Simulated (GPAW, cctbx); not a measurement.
# How far are the atoms of Hf2TaPd from free atoms?

Aim: compute the bonding part of the density of Hf2TaPd, find which reflections carry it, and see how it biases an ordinary refinement.

The start was made by putting kin elements into a known structure type; the compound need not exist, or be stable, in this form. All numbers below are calculated.

**1. Relax the structure**

The density hangs on the geometry, so cell and atoms are relaxed first, with the symmetry held. The cutoff is set higher than for the density because stress converges slowly with plane waves.

Settings: GPAW 26.7.0, PBE, 570 eV, 7×7×2 k-points (along the axes of the calculation cell), Fermi–Dirac width 0.1 eV, BFGS to 0.03 eV/Å.

```text
cell
1.0
     3.095000000    0.000000000    0.000000000
    -1.547500000    2.680348625    0.000000000
     0.000000000    0.000000000    9.682000000
Ta Hf Pd
1 2 1
Direct
0.000000000 0.000000000 0.000000000
0.666666667 0.333333333 0.759300000
0.666666667 0.333333333 0.240700000
0.000000000 0.000000000 0.500000000
```

```console
$ OMP_NUM_THREADS=1 mpirun -n 4 gpaw python run.py > gpaw.log
```

```text
BFGS:    0      -28.925552        1.547521
BFGS:    1      -28.995291        1.373807
BFGS:    2      -29.256819        0.278664
BFGS:    3      -29.260345        0.164814
...
BFGS:    7      -29.263257        0.065144
BFGS:    8      -29.263623        0.042061
BFGS:    9      -29.263821        0.021414
cell  3.0975 3.0975 9.3844  90.00 90.00 120.00
volume 77.977 A^3, largest force 0.010 eV/A, largest stress 0.18 GPa
```

After 9 steps the volume has changed by -2.9 % and the energy by -0.338 eV; the largest stress left is 0.18 GPa. It took 72 s on 4 cores of Intel(R) Xeon(R) Platinum 8488C (Sapphire Rapids) (shared host), peak memory 1 GiB.

Relaxed structure: P-6m2 (no. 187), a = 3.0975 Å, b = 3.0975 Å, c = 9.3844 Å, α = 90.00°, β = 90.00°, γ = 120.00°.

| atom | mult. | x | y | z |
| --- | --- | --- | --- | --- |
| Ta1 | 1 | 0 | 0 | 0 |
| Hf1 | 2 | 2/3 | 1/3 | 0.7404 |
| Pd1 | 1 | 0 | 0 | 1/2 |

**2. Density and charge transfer**

X-rays see the whole electron density, so the PAW density is rebuilt with its core regions. Subtracting spherical free atoms from the same code cancels the cores and leaves the deformation density Δρ, the part due to bonding.

Settings: PBE, 450 eV, 9×9×3 k-points (along the axes of the calculation cell), Fermi–Dirac width 0.1 eV; primitive cell of 4 atoms.

```console
$ OMP_NUM_THREADS=1 mpirun -n 4 gpaw python run.py > gpaw.log
```

```text
|iter:   1|       0s |  -38.448044 | +0.20 |       |
|iter:   2|       0s |  -31.876337 | -0.04 | -0.76 |
|iter:   3|       1s |  -29.946016 | -1.23 | -1.12 |
...
|iter:  13|       6s |  -29.169428c| -6.58 | -4.45c|
|iter:  14|       6s |  -29.169429c| -7.29 | -4.89c|
|iter:  15|       6s |  -29.169429c| -7.78c| -5.46c|
```

```text
grid (32, 32, 96)  electrons 263.000  moved by bonding 1.154 e
deformation density beyond 0.5 A of the nuclei: max 0.073, min -0.361 e/A^3
atom        x       y       z   Voronoi charge  moment
Ta1    0.0000  0.0000  0.0000     -0.026       0.00
Hf2    0.6667  0.3333  0.7404     -0.021       0.00
Hf3    0.6667  0.3333  0.2596     -0.021       0.00
Pd4    0.0000  0.0000  0.5000      0.069       0.00
mean inner potential of superposed free atoms 28.446 V
total magnetic moment 0.000 muB
```

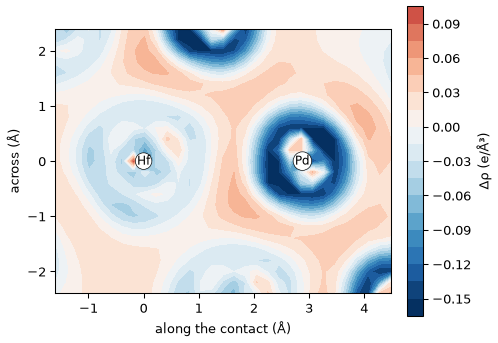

Deformation density in a plane through the shortest contact of the Hf atom at the origin; red gains electrons, blue loses them.

Ta gains most (-0.03 e) and Pd loses most (+0.07 e), which isn't the order of electronegativity: valence and coordination count too, and Voronoi cells cut space at the midplane whatever the atoms' sizes. Along the shortest contact from the Hf atom at the map's origin, Hf–Pd at 2.88 Å, Δρ is +0.03 e/Å³ at the midpoint and highest, +0.04, 1.60 Å from Hf (points within 0.5 Å of a nucleus left out): little piles up between the atoms, as is usual in a metallic crystal, which this run finds. At the midpoints of other shortest contacts it is +0.01 (Ta–Hf, 3.02 Å), +0.01 (Hf–Hf, 3.10 Å), +0.01 (Ta–Ta, 3.10 Å) and +0.04 (Pd–Pd, 3.10 Å) e/Å³. Point values carry grid noise of about 0.01 e/Å³. The run needed 15 iterations, 14 s.

**3. From the density to structure factors**

The Fourier components of Δρ, added to those of the free atoms, give the static X-ray structure factors; the Mott–Bethe relation turns them into the Fourier components V of the potential that fast electrons feel.

```text
static structure factors of the conventional cell: F in electrons, V (Mott-Bethe) in volts
   h  k  l      d  |F| table  |F| free   |F| DFT   change   |V| free  |V| DFT  change %
   0  0  1  9.3844    18.008    18.037    18.178    0.141     1.648    0.917    -44.3
   0  0  2  4.6922    22.505    22.627    22.867    0.240     1.728    1.417    -18.0
   0  0  3  3.1281    47.539    47.598    47.673    0.074     2.997    2.954     -1.4
   1  0  0  2.6825   113.877   113.765   113.632   -0.133     8.273    8.334      0.7
   1  0  1  2.5792    28.823    28.821    28.948    0.127     1.331    1.286     -3.4
   0  0  4  2.3461   213.694   213.384   212.780   -0.604    14.715   14.910      1.3
   1  0  2  2.3288   187.256   186.978   186.387   -0.591    12.822   13.012      1.5
   1  0  3  2.0363    22.524    22.452    22.580    0.129     1.094    1.075     -1.7
   0  0  5  1.8769     9.589     9.621     9.517   -0.103     1.238    1.260      1.7
   1  0  4  1.7660    99.188    98.977    99.005    0.028     5.838    5.837     -0.0
   0  0  6  1.5641    14.706    14.589    14.686    0.097     0.167    0.153     -8.4
   1  1  0  1.5487   188.842   188.513   188.660    0.147    10.502   10.481     -0.2
   1  0  5  1.5378    46.873    46.717    46.842    0.125     1.979    1.962     -0.9
   1  1  1  1.5281    16.594    16.492    16.608    0.116     0.256    0.240     -6.2
```

The largest X-ray change is -0.60 e on 004, 0.3 % of |F|. For electrons V goes as (Z − F)/g², so a change of F counts against Z − F, which is small at low angle and wherever the atoms' terms cancel: |V| of 001 moves by -44.3 % (1.65 to 0.92 V) against +0.8 % in |F|. The tabulated Hartree–Fock atoms differ from the free DFT atoms by up to 0.33 e, so the choice of reference atom matters too.

**4. The functional ladder**

The same geometry is run with other functionals, to see whether the bonding signal is larger than the spread between approximations. Free atoms are LDA for LDA and PBE otherwise; meta-GGAs and hybrids keep PBE cores. Any other changed setting is in the row's label.

```csv
run,ΔF 004 (e),ΔF 102 (e),ΔF 002 (e),q(Ta) (e),moved (e),time
PBE,-0.604,-0.591,+0.240,-0.026,1.154,14 s
LDA,-0.590,-0.577,+0.224,-0.027,1.096,17 s
r2SCAN,-0.579,-0.570,+0.219,-0.031,1.209,32 s
```

At the base's settings ΔF(004) spans -0.604 to -0.579 e, a spread of 4 % of the PBE value; over the three listed reflections the spread is at most 9 %, so sign and size hold across the functionals. Times are from shared hosts.

**5. Refining ordinary atoms against data with bonding**

Routine crystallography fits spherical atoms. To see the bias, intensities are simulated from tabulated atoms plus the DFT change ΔF, so that bonding alone can misfit (2604 reflections of the full sphere, merged to the counts below, to 0.5 Å, 0.5 % proportional noise plus counting noise, assumed isotropic U as listed, Δρ smeared by the mean U) and refined with cctbx over different ranges.

| range | data | R1 | GooF | U Ta1 (true 0.0058) | U Hf1 (true 0.0058) | U Pd1 (true 0.0069) | largest shift (Å) | Δρ max, min (e/Å³) |
| --- | --- | --- | --- | --- | --- | --- | --- | --- |
| all data | 314 | 0.0032 | 0.94 | 0.0058 | 0.0058 | 0.0069 | 0.0000 | 0.37, -0.30 |
| low resolution, d > 0.84 | 83 | 0.0025 | 1.02 | 0.0058 | 0.0058 | 0.0069 | 0.0000 | 0.18, -0.20 |
| high order, d < 0.75 | 207 | 0.0036 | 0.91 | 0.0058 | 0.0058 | 0.0069 | 0.0000 | 0.26, -0.31 |
| occupancies free, d > 0.7 | 129 | 0.0027 | 0.96 | 0.0057 | 0.0058 | 0.0068 | 0.0001 | 0.24, -0.22 |

With all data GooF is 0.94, so at this noise the bonding hardly shows; the top residual peak lies 1.79 Å from Pd and 1.79 Å from Pd. No U is off by more than 3 s.u. at low resolution. With Ta1 held at 1 and the scale free, the other occupancies refine to Hf1 1.001(0.001) and Pd1 0.999(0.002), within three s.u. of full.

**6. Answer**

Bonding moves 1.15 e in the primitive cell of Hf2TaPd and changes the structure factors of the conventional cell in the table above by at most 0.60 e (004, 0.3 %), and among reflections above 2 % of the strongest by up to 1.1 % (005). The shortest bond, Hf–Pd, has Δρ = +0.03 e/Å³ at its midpoint, with no localised bond charge. At the base's settings ΔF(004) spans -0.604 to -0.579 e, a spread of 4 % of the PBE value; over the three listed reflections the spread is at most 9 %, so sign and size hold across the functionals. With all data GooF is 0.94, so at this noise the bonding hardly shows. Limits: static density, frozen cores, no spin–orbit coupling.

[Outputs are excerpts: Python notices, other lines and further rows are left out; steps that failed or that the build refused (PBEsol, TPSS) are not shown.]

[Logs are printed without paths, hosts, clocks, repeated set-up lines and the standing remarks that a program may print on its own settings, such as how far it seeks lower states.]
